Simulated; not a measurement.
# B3LYP/6-31G(d) (spherical functions) run of C6H4O2 (p-benzoquinone)

What is the vertical ionisation energy of C6H4O2 (p-benzoquinone) at B3LYP/6-31G* (spherical functions)? 

The calculation is run with an electronic-structure code.

28 further runs of the same task are left out: 28 set aside as unsound or not needed. Runs told in other sessions of the task aren't counted.

## Step 1: Starting point

C6H4O2 has 12 atoms, charge 0, and is taken as a singlet. SMILES: `O=C1C=CC(=O)C=C1`. The shape is that of a PBE0-D4/def2-TZVP optimisation.

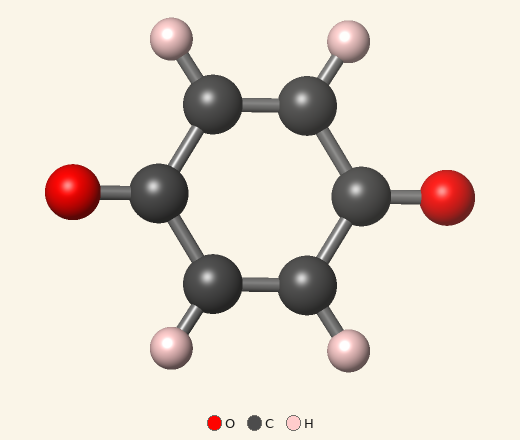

Viewed from a chosen angle; oxygen red, carbon dark grey, hydrogen pink.

## Step 2: The energy at B3LYP/6-31G(d) (spherical functions)

The input, in.yaml:

```yaml
crystal:
  periodic: [false, false, false]
  atoms:
    - {symbol: O, position_ang: [0.965660, -1.556030, 1.911360]}
    - {symbol: C, position_ang: [0.522820, -0.842710, 1.035370]}
    - {symbol: C, position_ang: [0.896790, 0.583380, 0.945150]}
    - {symbol: C, position_ang: [0.410720, 1.367060, -0.017890]}
    - {symbol: C, position_ang: [-0.522550, 0.842630, -1.035580]}
    - {symbol: O, position_ang: [-0.964520, 1.555670, -1.912230]}
    - {symbol: C, position_ang: [-0.897020, -0.583310, -0.944970]}
    - {symbol: C, position_ang: [-0.410940, -1.366990, 0.018060]}
    - {symbol: H, position_ang: [1.582960, 0.942230, 1.704310]}
    - {symbol: H, position_ang: [0.668520, 2.416560, -0.107430]}
    - {symbol: H, position_ang: [-1.583450, -0.942080, -1.703940]}
    - {symbol: H, position_ang: [-0.668990, -2.416420, 0.107790]}
basis:
  gaussian:
    orbitals: 6-31G_st_-spherical.json
hamiltonian:
  xc: {name: B3LYP}
accuracy: high
output: {orbitals: {seedname: orbitals}}
```

The basis set 6-31G* is read from a file made from the Basis Set Exchange's data (not shown).

On the command line:

```
$ dft run in.yaml --threads 1 --pin off --max-ram 3480MiB --events-out events.jsonl --progress --plain --runs-dir runs
```

Output:

```text
Warning: RAYON_NUM_THREADS=1 ignored (pool sized by the plan → 1); use --threads N
Functional definition: B3LYP
  name "B3LYP"
  parameter a0 = 0.2
  parameter ax = 0.72
  parameter ac = 0.81
  exchange = (1 - a0 - ax)*slater_x + ax*b88_x + a0*exact_x
  correlation = (1 - ac)*vwn_rpa_c + ac*lyp_c
2904 factors; integrals over basis functions are off by at most 4.2e-9 eV
mean field evaluation 1: about -10371.8973 eV, gradient 6.1e1 eV
mean field evaluation 2: about -10363.4415 eV, gradient 9.4e1 eV
mean field evaluation 4: about -10379.2618 eV, gradient 3.4e0 eV
mean field evaluation 8: about -10379.6042 eV, gradient 3.3e-1 eV
mean field evaluation 16: about -10379.6045 eV, gradient 7.5e-5 eV
mean field -10379.60448197 eV, -381.4434291638 hartree, gradient 8.8e-8 eV, S^2 0.000000; 0 other end points of the search recorded, 0 dependent functions left out
reference -10379.60451442 eV, -381.4434303564 hartree; 28, 28 occupied and 92, 92 virtual orbitals, 2904 factors
Total energy: -10379.60451442 eV, -381.4434303564 hartree
```

Run time: 6.6 s. Hardware: 1 thread of AMD EPYC 9R45 (Zen 5), shared host; peak memory 0.55 GiB.

## Step 3: The doublet cation at the same level

The input, input.yaml:

```yaml
crystal:
  periodic: [false, false, false]
  atoms:
    - symbol: O
      position_ang: [0.965660, -1.556030, 1.911360]
    - symbol: C
      position_ang: [0.522820, -0.842710, 1.035370]
    - symbol: C
      position_ang: [0.896790, 0.583380, 0.945150]
    - symbol: C
      position_ang: [0.410720, 1.367060, -0.017890]
    - symbol: C
      position_ang: [-0.522550, 0.842630, -1.035580]
    - symbol: O
      position_ang: [-0.964520, 1.555670, -1.912230]
    - symbol: C
      position_ang: [-0.897020, -0.583310, -0.944970]
    - symbol: C
      position_ang: [-0.410940, -1.366990, 0.018060]
    - symbol: H
      position_ang: [1.582960, 0.942230, 1.704310]
    - symbol: H
      position_ang: [0.668520, 2.416560, -0.107430]
    - symbol: H
      position_ang: [-1.583450, -0.942080, -1.703940]
    - symbol: H
      position_ang: [-0.668990, -2.416420, 0.107790]
basis:
  gaussian:
    orbitals: 6-31G_st_-spherical.json
total_charge: 1
magnetization:
  spin_polarized: true
  initial_magnetization: 1
hamiltonian:
  xc: {name: B3LYP}
accuracy: high
output: {orbitals: {seedname: orbitals}}
```

The basis set 6-31G* is read from a file made from the Basis Set Exchange's data (not shown).

On the command line:

```
$ dft run input.yaml --threads 1 --pin off --max-ram 3480MiB --events-out events.jsonl --progress --plain --runs-dir runs
```

Output:

```text
Warning: RAYON_NUM_THREADS=1 ignored (pool sized by the plan → 1); use --threads N
Functional definition: B3LYP
  name "B3LYP"
  parameter a0 = 0.2
  parameter ax = 0.72
  parameter ac = 0.81
  exchange = (1 - a0 - ax)*slater_x + ax*b88_x + a0*exact_x
  correlation = (1 - ac)*vwn_rpa_c + ac*lyp_c
2904 factors; integrals over basis functions are off by at most 4.2e-9 eV
mean field evaluation 1: about -10361.3347 eV, gradient 4.4e1 eV
mean field evaluation 2: about -10355.1687 eV, gradient 6.2e1 eV
mean field evaluation 4: about -10369.6104 eV, gradient 3.1e0 eV
mean field evaluation 8: about -10369.9701 eV, gradient 8.6e-1 eV
mean field evaluation 16: about -10369.9740 eV, gradient 3.5e-3 eV
mean field evaluation 32: about -10369.9740 eV, gradient 2.3e-8 eV
mean field evaluation 64: about -10369.7839 eV, gradient 1.2e0 eV
mean field -10369.97401238 eV, -381.0895159343 hartree, gradient 2.4e-8 eV, S^2 0.754952; 6 other end points of the search recorded, 0 dependent functions left out
reference -10369.97404556 eV, -381.0895171535 hartree; 28, 27 occupied and 92, 93 virtual orbitals, 2904 factors
Total energy: -10369.97404556 eV, -381.0895171535 hartree
```

It took 26 s on 1 thread of AMD EPYC 9R45 (Zen 5), shared host; peak memory 0.74 GiB.

## Step 4: What came out

At B3LYP/6-31G* (spherical functions):

```
                                          quantity          value
                      singlet C6H4O2: total energy  -381.44343 Eh
                       singlet C6H4O2: HOMO energy       -7.32 eV
                       singlet C6H4O2: LUMO energy       -3.47 eV
                     singlet C6H4O2: HOMO–LUMO gap        3.86 eV
                      doublet cation: total energy  -381.08952 Eh
doublet cation: HOMO energy (highest over α and β)      -12.96 eV
 doublet cation: LUMO energy (lowest over α and β)      -11.94 eV
                              doublet cation: ⟨S²⟩          0.755
vertical ionisation energy (to the doublet cation)       9.630 eV
```

The vertical ionisation energy comes to 9.63 eV (222 kcal/mol). The negative HOMO energy of the first species, 7.32 eV, lies 2.31 eV below that difference.
